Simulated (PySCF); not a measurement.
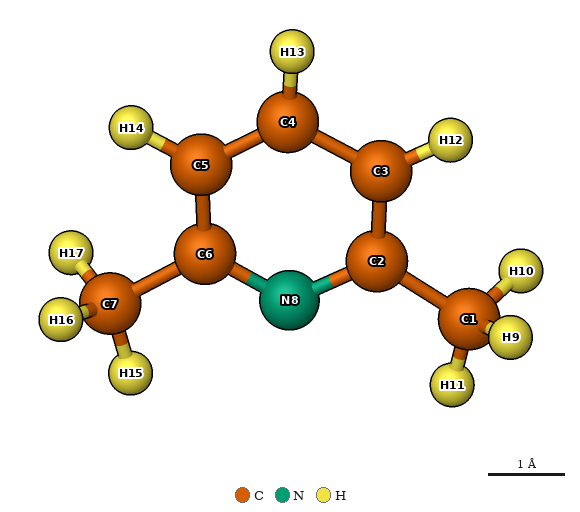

This is the input geometry for a relaxation of C7H9N. Style: ball-and-stick. Shown at a tilt.

The start comes from GFN2-xTB. Its atoms were then displaced at random by about 0.01 Å.

These are results of PySCF, PBE0-D3(BJ)/def2-SVP geometry optimisation, gas phase, not measurements.

```xyz
17

C    -2.2958   -1.1728    0.3497
C    -1.1328   -0.2715    0.1102
C    -1.2942    1.0916   -0.1494
C    -0.1043    1.8579   -0.3534
C     1.0979    1.2330   -0.3092
C     1.1515   -0.1219   -0.0413
C     2.4729   -0.8550    0.0298
N     0.0778   -0.8443    0.1537
H    -2.9774   -1.1243   -0.5015
H    -2.8850   -0.8005    1.2177
H    -1.9933   -2.1688    0.5321
H    -2.2512    1.5400   -0.1648
H    -0.2443    2.9252   -0.5595
H     1.9929    1.8036   -0.4481
H     2.2806   -1.9136    0.2417
H     2.9959   -0.7481   -0.9081
H     3.0923   -0.4187    0.8107
```

Predict the outcome.

After 7 geometry steps the energy has fallen by 0.197 eV. H16 moves most after the best rigid fit: 0.046 Å. Largest moves by element: H 0.046 Å, C 0.042 Å, N 0.021 Å. Some distances before and after: C1–H11 1.057 → 1.097 Å, C3–C4 1.430 → 1.390 Å, C3–H12 1.057 → 1.092 Å, C4–C5 1.356 → 1.390 Å. Among the angles between lasting bonds that change: C3–C4–H13 116.3° → 120.5°, C5–C4–H13 124.6° → 120.5°, C2–C1–H11 112.0° → 109.3°. Cost: 2.8 min on 1 thread of AMD EPYC, on a shared host.

The structure at the end:

```xyz
17

C    -2.3309   -1.1498    0.3555
C    -1.1352   -0.2746    0.1169
C    -1.2831    1.0935   -0.1427
C    -0.1430    1.8601   -0.3560
C     1.1026    1.2443   -0.3050
C     1.1649   -0.1291   -0.0396
C     2.4816   -0.8463    0.0288
N     0.0649   -0.8572    0.1641
H    -3.0145   -1.1360   -0.5080
H    -2.9054   -0.8096    1.2317
H    -1.9981   -2.1805    0.5285
H    -2.2780    1.5436   -0.1761
H    -0.2247    2.9307   -0.5615
H     2.0194    1.8156   -0.4684
H     2.3056   -1.9111    0.2250
H     3.0412   -0.7444   -0.9142
H     3.1164   -0.4375    0.8309
```
